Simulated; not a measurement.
## Run report: ZrHCl4F, geometry relaxation

ZrHCl4F, computed with RKS BHLYP-D4/def2-SVP.

The input holds or restrains some coordinates. It belongs to a series of runs on one base structure; here: pulled along the bonds that form and break, towards end B. Figures and captions count atoms from 1; the log counts them from 0 in places.

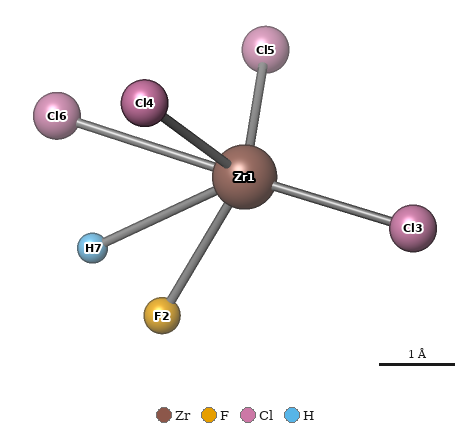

Fig. 1: The input geometry (ball-and-stick view, seen at a tilt; atoms are numbered from 1 in the order of the input). Sticks mark near contacts. Bond lengths as drawn: Cl–Zr 2.52 to 2.82 Å, F–Zr 2.33 Å and H–Zr 2.50 Å.

**The input**
```yaml
crystal:
  periodic: [false, false, false]
  atoms:
    - { symbol: Zr, position_ang: [0.0, 0.0, 0.0] }
    - { symbol: F, position_ang: [0.0, 0.0, 2.33] }
    - { symbol: Cl, position_ang: [2.3764, 0.0, -0.8392] }
    - { symbol: Cl, position_ang: [-1.1869, 2.0563, -0.8392] }
    - { symbol: Cl, position_ang: [-1.1869, -2.0563, -0.8392] }
    - { symbol: Cl, position_ang: [-2.6761, 0.0, 0.8892] }
    - { symbol: H, position_ang: [-1.3106, 0.0, 2.1347] }
basis:
  gaussian: { orbitals: def2-SVP }
hamiltonian:
  xc: { name: BHLYP }
  dispersion: d4
relax:
  f_tol: 0.15
  max_steps: 25
  restrain:
    - { distance: [0, 5], at: 2.52, k: 30.0 }
    - { distance: [6, 1], at: 0.92, k: 30.0 }
    - { distance: [0, 1], at: 3.18, k: 30.0 }
    - { distance: [6, 5], at: 2.57, k: 30.0 }
output:
  orbitals: {}
```

Machine: 4 threads of Arm Neoverse V2, 24 GiB of memory available, shared host.

Command:
```bash
dft run input.yaml --threads 4 --pin off --max-ram 5120MiB --backend cpu --events-out ev --progress --plain --runs-dir out
```

**What the program printed**
```
The last accepted step is kept in [file] (removed where the run ends without a failure and the disk answers)
Engine: dft, aarch64-unknown-linux-gnu
Functional definition: BHLYP
  parameter a = 0.5
  exchange = (1 - a)*b88_x + a*exact_x
  correlation = lyp_c
1229 factors; integrals over basis functions are off by at most 2.8e-4 eV
mean field evaluation 1: about -54082.6621 eV, gradient 4.4e1 eV
mean field evaluation 2: about -54031.9261 eV, gradient 1.6e2 eV
mean field evaluation 4: about -54088.4504 eV, gradient 7.6e0 eV
mean field evaluation 8: about -54088.7180 eV, gradient 1.5e-1 eV
mean field evaluation 16: about -54088.7182 eV, gradient 1.1e-4 eV
mean field -54088.71815773 eV, -1987.7237296467 hartree, gradient 2.0e-5 eV, S^2 0.000000; 0 other end points of the search recorded, 0 dependent functions left out
the calculation of the forces begins
reference -54088.71839319 eV, -1987.7237382998 hartree; 45, 45 occupied and 77, 77 virtual orbitals, 1229 factors
relax step   1: F+E_penalty+E_count = -54089.14322548 eV  Δ(F+E_penalty+E_count) = +0.000e0 eV  max|allowed force component| = 2.929e0 eV/Å  E_restraint = 22.46323263 eV  max|allowed force component, restraints' pulls added| = 2.851e1 eV/Å  Δτ_max = 0.0000 Å  (33 SCF iters, accepted)
  distance Zr 0 - Cl 5 = 2.8200 Å
  distance H 6 - F 1 = 1.3251 Å
  distance Zr 0 - F 1 = 2.3300 Å
  distance H 6 - Cl 5 = 1.8482 Å
these checks for a lower state are left out or cut short: starts, cluster_reference, orbital_swaps, neighbouring_geometries, increment
1229 factors; integrals over basis functions are off by at most 7.9e-4 eV
mean field -54089.00840545 eV, -1987.7343960536 hartree, gradient 2.0e-5 eV, S^2 0.000000; 0 other end points of the search recorded, 0 dependent functions left out
the calculation of the forces begins
reference -54089.00864036 eV, -1987.7344046862 hartree; 45, 45 occupied and 77, 77 virtual orbitals, 1229 factors
relax step   2: F+E_penalty+E_count = -54089.43293101 eV  Δ(F+E_penalty+E_count) = -2.897e-1 eV  max|allowed force component| = 4.141e0 eV/Å  E_restraint = 8.66423141 eV  max|allowed force component, restraints' pulls added| = 1.885e1 eV/Å  Δτ_max = 0.1942 Å  (41 SCF iters, accepted)
  distance Zr 0 - Cl 5 = 2.7459 Å
  distance H 6 - F 1 = 1.1222 Å
  distance Zr 0 - F 1 = 2.6487 Å
  distance H 6 - Cl 5 = 2.1189 Å
these checks for a lower state are left out or cut short: starts, cluster_reference, orbital_swaps, neighbouring_geometries, increment
1229 factors; integrals over basis functions are off by at most 1.2e-3 eV
mean field evaluation 32: about -54089.4146 eV, gradient 4.6e-1 eV
mean field -54089.41535304 eV, -1987.7493511017 hartree, gradient 1.7e-5 eV, S^2 0.000000; 0 other end points of the search recorded, 0 dependent functions left out
the calculation of the forces begins
reference -54089.41558706 eV, -1987.7493597019 hartree; 45, 45 occupied and 77, 77 virtual orbitals, 1229 factors
relax step   3: F+E_penalty+E_count = -54089.83936705 eV  Δ(F+E_penalty+E_count) = -4.064e-1 eV  max|allowed force component| = 2.293e0 eV/Å  E_restraint = 2.04845907 eV  max|allowed force component, restraints' pulls added| = 7.441e0 eV/Å  Δτ_max = 0.1940 Å  (42 SCF iters, accepted)
  distance Zr 0 - Cl 5 = 2.6514 Å
  distance H 6 - F 1 = 0.9190 Å
  distance Zr 0 - F 1 = 2.8939 Å
  distance H 6 - Cl 5 = 2.3765 Å
these checks for a lower state are left out or cut short: starts, cluster_reference, orbital_swaps, neighbouring_geometries, increment
1229 factors; integrals over basis functions are off by at most 1.3e-3 eV
mean field -54090.01547438 eV, -1987.7714051543 hartree, gradient 2.5e-5 eV, S^2 0.000000; 0 other end points of the search recorded, 0 dependent functions left out
the calculation of the forces begins
reference -54090.01570952 eV, -1987.7714137954 hartree; 45, 45 occupied and 77, 77 virtual orbitals, 1229 factors
relax step   4: F+E_penalty+E_count = -54090.43853437 eV  Δ(F+E_penalty+E_count) = -5.992e-1 eV  max|allowed force component| = 1.499e0 eV/Å  E_restraint = 0.11294812 eV  max|allowed force component, restraints' pulls added| = 1.685e0 eV/Å  Δτ_max = 0.1939 Å  (35 SCF iters, accepted)
  distance Zr 0 - Cl 5 = 2.5359 Å
  distance H 6 - F 1 = 0.9054 Å
  distance Zr 0 - F 1 = 3.1066 Å
  distance H 6 - Cl 5 = 2.5291 Å
these checks for a lower state are left out or cut short: starts, cluster_reference, orbital_swaps, neighbouring_geometries, increment
1229 factors; integrals over basis functions are off by at most 1.3e-3 eV
mean field -54090.65108659 eV, -1987.7947634721 hartree, gradient 5.3e-5 eV, S^2 0.000000; 0 other end points of the search recorded, 0 dependent functions left out
the calculation of the forces begins
reference -54090.65132268 eV, -1987.7947721481 hartree; 45, 45 occupied and 77, 77 virtual orbitals, 1229 factors
relax step   5: F+E_penalty+E_count = -54091.07366681 eV  Δ(F+E_penalty+E_count) = -6.351e-1 eV  max|allowed force component| = 1.804e0 eV/Å  E_restraint = 0.03576619 eV  max|allowed force component, restraints' pulls added| = 3.003e0 eV/Å  Δτ_max = 0.1932 Å  (33 SCF iters, accepted)
  distance Zr 0 - Cl 5 = 2.5058 Å
  distance H 6 - F 1 = 0.9551 Å
  distance Zr 0 - F 1 = 3.1555 Å
  distance H 6 - Cl 5 = 2.5512 Å
these checks for a lower state are left out or cut short: starts, cluster_reference, orbital_swaps, neighbouring_geometries, increment
1229 factors; integrals over basis functions are off by at most 1.3e-3 eV
mean field -54091.07393032 eV, -1987.8103026926 hartree, gradient 2.8e-5 eV, S^2 0.000000; 0 other end points of the search recorded, 0 dependent functions left out
the calculation of the forces begins
reference -54091.07416745 eV, -1987.8103114070 hartree; 45, 45 occupied and 77, 77 virtual orbitals, 1229 factors
relax step   6: F+E_penalty+E_count = -54091.49268783 eV  Δ(F+E_penalty+E_count) = -4.190e-1 eV  max|allowed force component| = 1.265e0 eV/Å  E_restraint = 0.01985853 eV  max|allowed force component, restraints' pulls added| = 1.426e0 eV/Å  Δτ_max = 0.1949 Å  (34 SCF iters, accepted)
  distance Zr 0 - Cl 5 = 2.4978 Å
  distance H 6 - F 1 = 0.9351 Å
  distance Zr 0 - F 1 = 3.1601 Å
  distance H 6 - Cl 5 = 2.5557 Å
these checks for a lower state are left out or cut short: starts, cluster_reference, orbital_swaps, neighbouring_geometries, increment
1229 factors; integrals over basis functions are off by at most 1.3e-3 eV
mean field evaluation 64: about -54091.3320 eV, gradient 5.0e-1 eV
mean field -54091.33375393 eV, -1987.8198510339 hartree, gradient 2.4e-5 eV, S^2 0.000000; 0 other end points of the search recorded, 0 dependent functions left out
the calculation of the forces begins
reference -54091.33399187 eV, -1987.8198597783 hartree; 45, 45 occupied and 77, 77 virtual orbitals, 1229 factors
relax step   7: F+E_penalty+E_count = -54091.75041415 eV  Δ(F+E_penalty+E_count) = -2.577e-1 eV  max|allowed force component| = 1.245e0 eV/Å  E_restraint = 0.02173583 eV  max|allowed force component, restraints' pulls added| = 6.002e-1 eV/Å  Δτ_max = 0.1955 Å  (32 SCF iters, accepted)
  distance Zr 0 - Cl 5 = 2.4823 Å
  distance H 6 - F 1 = 0.9193 Å
  distance Zr 0 - F 1 = 3.1785 Å
  distance H 6 - Cl 5 = 2.5654 Å
these checks for a lower state are left out or cut short: starts, cluster_reference, orbital_swaps, neighbouring_geometries, increment
1231 factors; integrals over basis functions are off by at most 1.3e-3 eV
mean field -54091.52961126 eV, -1987.8270486581 hartree, gradient 2.0e-5 eV, S^2 0.000000; 0 other end points of the search recorded, 0 dependent functions left out
the calculation of the forces begins
reference -54091.52984817 eV, -1987.8270573646 hartree; 45, 45 occupied and 77, 77 virtual orbitals, 1231 factors
relax step   8: F+E_penalty+E_count = -54091.94647117 eV  Δ(F+E_penalty+E_count) = -1.961e-1 eV  max|allowed force component| = 1.115e0 eV/Å  E_restraint = 0.02443654 eV  max|allowed force component, restraints' pulls added| = 7.572e-1 eV/Å  Δτ_max = 0.1973 Å  (32 SCF iters, accepted)
  distance Zr 0 - Cl 5 = 2.4836 Å
  distance H 6 - F 1 = 0.9272 Å
  distance Zr 0 - F 1 = 3.1668 Å
  distance H 6 - Cl 5 = 2.5612 Å
these checks for a lower state are left out or cut short: starts, cluster_reference, orbital_swaps, neighbouring_geometries, increment
1232 factors; integrals over basis functions are off by at most 1.3e-3 eV
mean field -54091.61797323 eV, -1987.8302959005 hartree, gradient 1.6e-5 eV, S^2 0.000000; 0 other end points of the search recorded, 0 dependent functions left out
the calculation of the forces begins
reference -54091.61820873 eV, -1987.8303045552 hartree; 45, 45 occupied and 77, 77 virtual orbitals, 1232 factors
relax step   9: F+E_penalty+E_count = -54092.03988563 eV  Δ(F+E_penalty+E_count) = -9.341e-2 eV  max|allowed force component| = 9.859e-1 eV/Å  E_restraint = 0.03016483 eV  max|allowed force component, restraints' pulls added| = 1.285e-1 eV/Å  Δτ_max = 0.1797 Å  (32 SCF iters, accepted)
  distance Zr 0 - Cl 5 = 2.4756 Å
  distance H 6 - F 1 = 0.9188 Å
  distance Zr 0 - F 1 = 3.1755 Å
  distance H 6 - Cl 5 = 2.5658 Å
1232 factors; integrals over basis functions are off by at most 1.3e-3 eV
mean field evaluation 96: about -54091.6180 eV, gradient 9.8e-3 eV
```

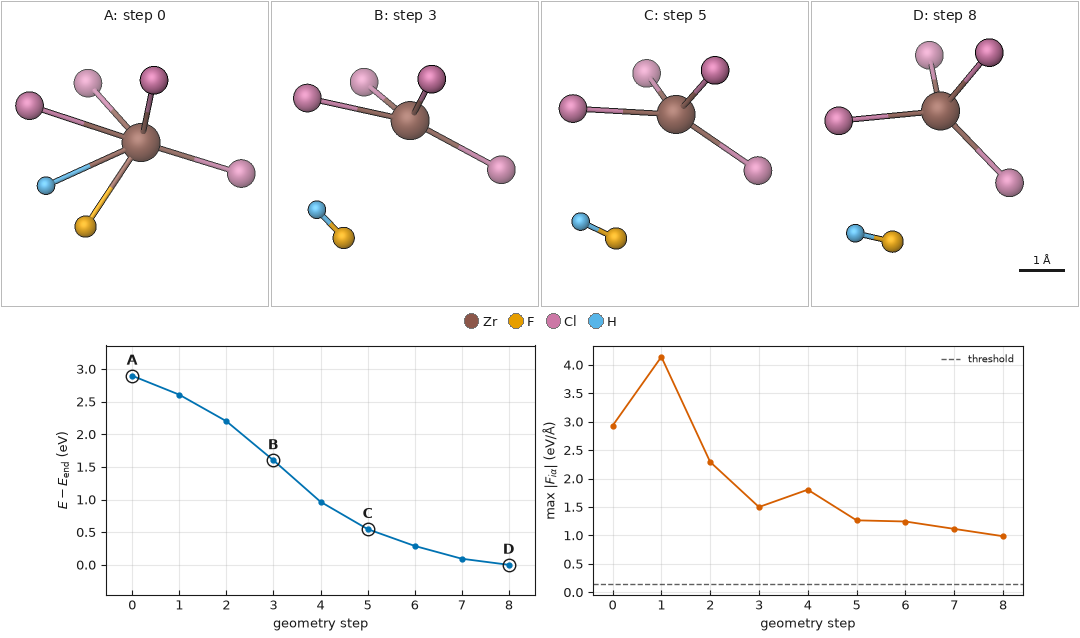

Fig. 2: Frames of the restrained relaxation (ball-and-stick view, seen at a tilt) above the curves, on which the letters mark them (the first geometry is step 0 here and step 1 in the log).

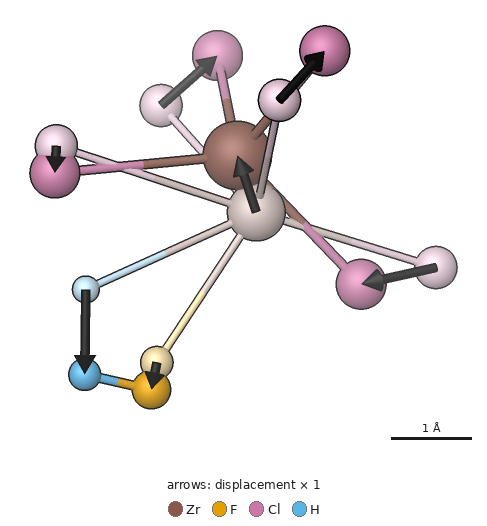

Fig. 3: Start (faint) and end (solid) with the displacements as black arrows, at true length (ball-and-stick view, seen at a tilt). The two geometries are laid on each other by the best rigid fit. After 8 geometry steps the energy has fallen by 2.897 eV. Largest force component: 2.9 eV/Å at the start, 0.99 eV/Å at the end. The largest move after the best rigid fit is that of H7, 1.07 Å. Largest moves by element: H 1.07 Å, Cl 1.03 Å, Zr 0.76 Å, F 0.35 Å. Among the contacts that change: Zr1–H7 2.505 → 3.454 Å, Zr1–F2 2.330 → 3.176 Å, F2–H7 1.325 → 0.919 Å, Zr1–Cl6 2.820 → 2.476 Å. New bonds form: F2–H7 (1.33 → 0.92 Å). Bonds break: Zr1–F2 (2.33 → 3.18 Å). Among the angles that change: Cl3–Zr1–Cl6 178.9° → 130.5°, Cl4–Zr1–Cl6 70.0° → 104.5°, Cl3–Zr1–Cl4 109.5° → 104.2°. (Atoms are counted from 1 in the order of the input.)

```
mean field -54091.61797323 eV, -1987.8302959005 hartree, gradient 1.6e-5 eV, S^2 0.000000; 1 other end points of the search recorded, 0 dependent functions left out
the calculation of the forces begins
reference -54091.61820873 eV, -1987.8303045552 hartree; 45, 45 occupied and 77, 77 virtual orbitals, 1232 factors
Total energy: -54092.04012113 eV, -1987.8458095499 hartree
Atom 0 at    -0.599587    -0.000023    -0.434711 Å, force    -0.906590     0.001583     0.964238 eV/Å
Atom 1 at     0.085996     0.001800     2.665940 Å, force    -0.034643    -0.001333    -0.177582 eV/Å
Atom 2 at     1.686304    -0.000203    -0.030127 Å, force     0.058244    -0.000292     0.073720 eV/Å
Atom 3 at    -0.940240     1.862235    -1.758620 Å, force    -0.027728     0.043076    -0.054480 eV/Å
Atom 4 at    -0.940596    -1.862256    -1.758546 Å, force    -0.027739    -0.043516    -0.054574 eV/Å
Atom 5 at    -2.512119     0.000185     1.137153 Å, force     0.985933    -0.000987    -0.668194 eV/Å
Atom 6 at    -0.763857    -0.001738     3.015212 Å, force    -0.047477     0.001468    -0.083128 eV/Å
Dipole moment:    -0.088334    -0.001300     0.268581 e Å
```

**Trajectory as extended XYZ (Å, eV, eV/Å), 9 frames, from step=1 to step=9**
```
7
Properties=species:S:1:pos:R:3:forces:R:3 step=1 energy=-54089.14322
Zr    0.0000    0.0000    0.0000   -2.1427   0.0000  -0.3004
F     0.0000    0.0000    2.3300   -2.4513   0.0000  -2.9289
Cl    2.3764    0.0000   -0.8392   -2.3298   0.0000   0.9094
Cl   -1.1869    2.0563   -0.8392    2.0494  -1.6294   0.3226
Cl   -1.1869   -2.0563   -0.8392    2.0494   1.6294   0.3226
Cl   -2.6761    0.0000    0.8892    2.3309   0.0000   2.3941
H    -1.3106    0.0000    2.1347    0.4941   0.0000  -0.7193
7
Properties=species:S:1:pos:R:3:forces:R:3 step=2 energy=-54089.43293
Zr   -0.1041    0.0000   -0.1639   -1.7320   0.0000   0.3521
F    -0.0576    0.0000    2.4844   -4.1409   0.0000  -2.7618
Cl    2.3429    0.0000   -0.8277   -2.2875   0.0000   0.7272
Cl   -1.1640    2.0422   -0.8398    1.6141  -0.7843  -0.3000
Cl   -1.1640   -2.0422   -0.8398    1.6141   0.7843  -0.3000
Cl   -2.6833    0.0000    0.7782    1.7721   0.0000   1.4638
H    -1.1540    0.0000    2.2448    3.1603   0.0000   0.8188
7
Properties=species:S:1:pos:R:3:forces:R:3 step=3 energy=-54089.83937
Zr   -0.2033    0.0000   -0.2904   -0.7097   0.0000   0.8215
F    -0.1186    0.0000    2.6023    0.6953   0.0000  -1.1456
Cl    2.3014    0.0000   -0.8166   -2.2927   0.0000   0.6345
Cl   -1.1414    2.0408   -0.8543    1.0597   0.3049  -0.7986
Cl   -1.1414   -2.0408   -0.8543    1.0597  -0.3049  -0.7986
Cl   -2.6722    0.0000    0.6763    1.3915   0.0000   1.0781
H    -1.0086    0.0000    2.3733   -1.2039   0.0000   0.2088
7
Properties=species:S:1:pos:R:3:forces:R:3 step=4 energy=-54090.43853
Zr   -0.3045    0.0000   -0.3921   -0.5165   0.0000   1.0764
F    -0.0830    0.0000    2.7066    1.0945   0.0000  -0.7619
Cl    2.1307    0.0000   -0.7733   -1.4993   0.0000   0.4610
Cl   -1.0650    2.1033   -0.9556    0.6013   0.4448  -0.8294
Cl   -1.0650   -2.1033   -0.9556    0.6013  -0.4448  -0.8294
Cl   -2.6201    0.0000    0.6418    1.1529   0.0000   0.8426
H    -0.9771    0.0000    2.5645   -1.4342   0.0000   0.0409
7
Properties=species:S:1:pos:R:3:forces:R:3 step=5 energy=-54091.07367
Zr   -0.3813    0.0000   -0.4369   -1.4244   0.0000   1.1567
F    -0.0385    0.0000    2.6999   -1.8044   0.0000  -0.6355
Cl    1.9568    0.0000   -0.6891   -0.1762   0.0000   0.3396
Cl   -0.9697    2.1507   -1.1125    0.2963  -0.0698  -0.5756
Cl   -0.9697   -2.1507   -1.1125    0.2963   0.0698  -0.5756
Cl   -2.5889    0.0000    0.7486    1.2126   0.0000   0.3593
H    -0.9928    0.0000    2.7389    1.5999   0.0000  -0.0688
7
Properties=species:S:1:pos:R:3:forces:R:3 step=6 energy=-54091.49269
Zr   -0.4629    0.0000   -0.4468   -1.2299   0.0000   0.9796
F    -0.0347    0.0000    2.6841   -0.7897   0.0000  -0.3615
Cl    1.8792    0.0000   -0.5629   -0.1636   0.0000   0.3807
Cl   -0.9217    2.1321   -1.3005    0.1038  -0.4114  -0.3144
Cl   -0.9217   -2.1321   -1.3005    0.1038   0.4114  -0.3144
Cl   -2.5710    0.0000    0.8930    1.2653   0.0000  -0.1326
H    -0.9512    0.0000    2.8698    0.7104   0.0000  -0.2373
7
Properties=species:S:1:pos:R:3:forces:R:3 step=7 energy=-54091.75041
Zr   -0.5302    0.0000   -0.4275   -0.9169   0.0000   0.5355
F     0.0213    0.0000    2.7028   -0.0145   0.0000  -0.4984
Cl    1.8166    0.0000   -0.3777   -0.2955   0.0000   0.3456
Cl   -0.9187    2.0711   -1.4678    0.0547  -0.6002  -0.0490
Cl   -0.9187   -2.0711   -1.4678    0.0547   0.6002  -0.0490
Cl   -2.5772    0.0000    0.9766    1.2447   0.0000  -0.2809
H    -0.8771    0.0000    2.8977   -0.1273   0.0000  -0.0037
7
Properties=species:S:1:pos:R:3:forces:R:3 step=8 energy=-54091.94647
Zr   -0.5555    0.0000   -0.4530   -0.8216   0.0000   0.8320
F     0.0330    0.0000    2.6586   -0.3891   0.0000  -0.0967
Cl    1.7791    0.0000   -0.1840   -0.4047   0.0000   0.1424
Cl   -0.9480    1.9810   -1.6288    0.0584  -0.4193   0.0180
Cl   -0.9480   -1.9810   -1.6288    0.0584   0.4193   0.0180
Cl   -2.5155    0.0000    1.0722    1.1150   0.0000  -0.6264
H    -0.8291    0.0000    2.9999    0.3835   0.0000  -0.2873
7
Properties=species:S:1:pos:R:3:forces:R:3 step=9 energy=-54092.03989
Zr   -0.5996    0.0000   -0.4347   -0.9066   0.0016   0.9642
F     0.0860    0.0018    2.6659   -0.0346  -0.0013  -0.1776
Cl    1.6863   -0.0002   -0.0301    0.0582  -0.0003   0.0737
Cl   -0.9402    1.8622   -1.7586   -0.0277   0.0431  -0.0545
Cl   -0.9406   -1.8623   -1.7585   -0.0277  -0.0435  -0.0546
Cl   -2.5121    0.0002    1.1372    0.9859  -0.0010  -0.6682
H    -0.7639   -0.0017    3.0152   -0.0475   0.0015  -0.0831
```

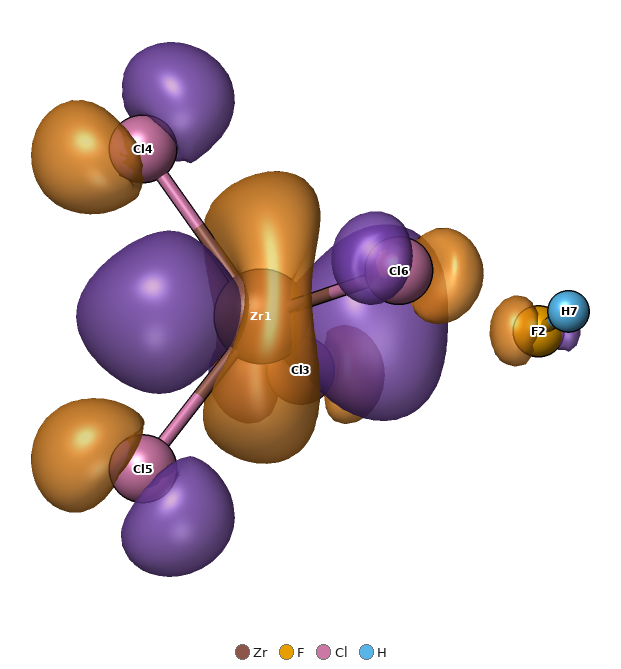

Fig. 4: One frontier orbital at ±0.08 Å⁻³ᐟ² (orange and purple are the two phases), seen from the side. The LUMO, at −1.87 eV. It lies mainly on Zr1 (75 %), Cl4 (10 %) and Cl5 (10 %).

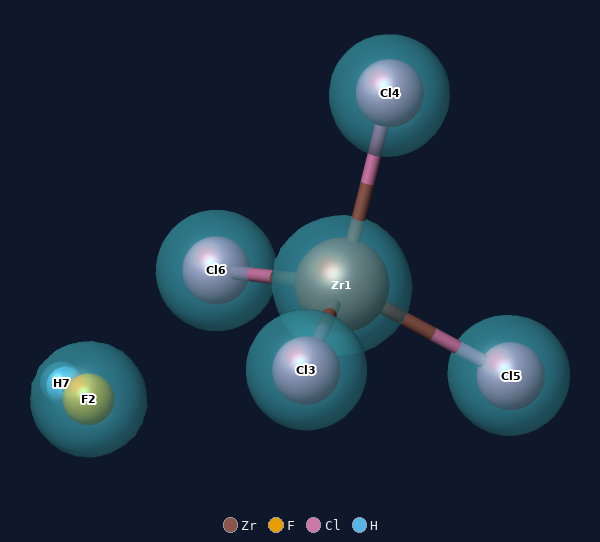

Fig. 5: Isosurface of the total electron density at 1.5 e/Å³ (cyan), seen at an oblique angle. At this value the surface falls into six separate pieces. It is pinched off along the Zr···F (3.18 Å), Zr–Cl (2.31 Å) and Zr–Cl (2.48 Å) contacts. On the grid the lowest density along these lines, outside the cores, is 0.04 e/Å³ (Zr···F, 3.18 Å), 0.63 e/Å³ (Zr–Cl, 2.31 Å), 2.4 e/Å³ (F–H, 0.92 Å) and 0.45 e/Å³ (Zr–Cl, 2.48 Å).

**Summary**

| quantity | value |
| --- | --- |
| outcome | converged under the restraints of the input |
| total energy | −54092.0401 eV |
| mean-field energy | −54091.6182 eV |
| largest force (length of the vector) at the end, held atoms and coordinates included | 1.324 eV/Å |
| wall time | 25 s (CPU time 95 s) |
| peak memory | 0.35 GiB |
